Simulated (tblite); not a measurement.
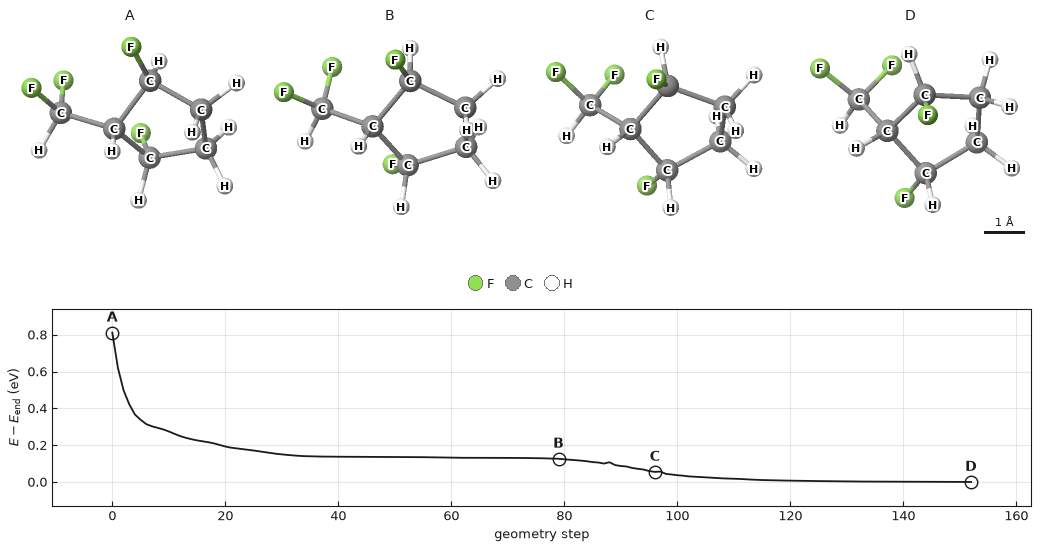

Frames of a relaxation of C6H8F4, marked on the history of the run. A ball-and-stick model, seen from a free direction.

The calculation used GFN2-xTB geometry optimisation, gas phase (tblite). 

> Describe the path.

The atom that moves furthest after the best rigid fit is an F atom (2.01 Å). By element the largest moves are F 2.01 Å, H 1.89 Å, C 0.76 Å. Among the contacts that change: C–F 1.387 → 1.355 Å, C–C 1.495 → 1.527 Å, C–H 1.117 → 1.090 Å, C–F 1.355 → 1.380 Å. Among the angles between lasting bonds that change: C–C–H 105.0° → 113.9°, F–C–H 114.0° → 105.7°, C–C–C 99.2° → 106.5°. Among other motions, torsion angles change about C–C by about 90°, C–C by about 80°, C–C by about 70°. After 152 geometry steps the energy has fallen by 0.811 eV. From step 0 to 79: an F atom moves most (0.81 Å), energy −0.685 eV. From step 79 to 96: an F atom moves most (0.71 Å), energy −0.071 eV. From step 96 to 152: F and H atoms move most (0.90 Å), energy −0.055 eV.

| step | E − E(0), eV |
| --- | --- |
| 0 | 0.0000 |
| 1 | -0.1920 |
| 2 | -0.3137 |
| 3 | -0.3889 |
| 4 | -0.4447 |
| 5 | -0.4731 |
| 6 | -0.4968 |
| 7 | -0.5087 |
| 8 | -0.5170 |
| 9 | -0.5256 |
| 10 | -0.5368 |
| 17 | -0.5954 |
| 25 | -0.6403 |
| 32 | -0.6671 |
| 40 | -0.6741 |
| 47 | -0.6748 |
| 55 | -0.6766 |
| 62 | -0.6799 |
| 70 | -0.6805 |
| 77 | -0.6837 |
| 85 | -0.7034 |
| 92 | -0.7352 |
| 100 | -0.7747 |
| 107 | -0.7898 |
| 115 | -0.8008 |
| 122 | -0.8054 |
| 130 | -0.8082 |
| 137 | -0.8096 |
| 145 | -0.8107 |
| 152 | -0.8112 |

Timing: the GFN2-xTB geometry optimisation behind this (18 atoms in its input) took 1.1 s (wall time) on one thread of Arm Neoverse V1, with a peak memory of 0.18 GiB. The host was shared with other jobs, which can slow a run.
